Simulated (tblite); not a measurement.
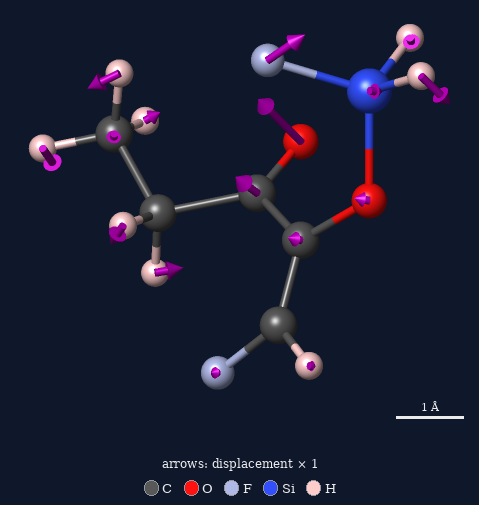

This is a relaxation of C5H8F2O2Si. The starting structure is drawn; purple arrows show the displacements, at their true length. The two geometries are superimposed by the best rigid fit.

Style: ball-and-stick. Shown from a free direction.

Method: GFN2-xTB geometry optimisation, gas phase in tblite 0.8.0. 

Question: Describe the change and its energy.

Answer: Over 102 geometry steps the energy falls by 11.2 kcal/mol. An O atom moves most after the best rigid fit: 1.39 Å. Largest moves by element: O 1.39 Å, F 0.75 Å, H 0.72 Å, C 0.59 Å, Si 0.26 Å. Among the contacts that change: O–Si 3.184 → 2.506 Å, C–O 1.400 → 1.335 Å, C–C 1.539 → 1.499 Å, H–Si 1.483 → 1.444 Å. Among the angles between lasting bonds that change: O–Si–H 108.4° → 95.2°, C–O–Si 121.5° → 130.1°, C–C–O 122.0° → 114.7°. Among other motions, groups turn about C–C by about 35°, C–O by about 30°, C–C by about 25°. Cost: 0.88 s on 1 thread of Arm Neoverse V1, on a shared host.
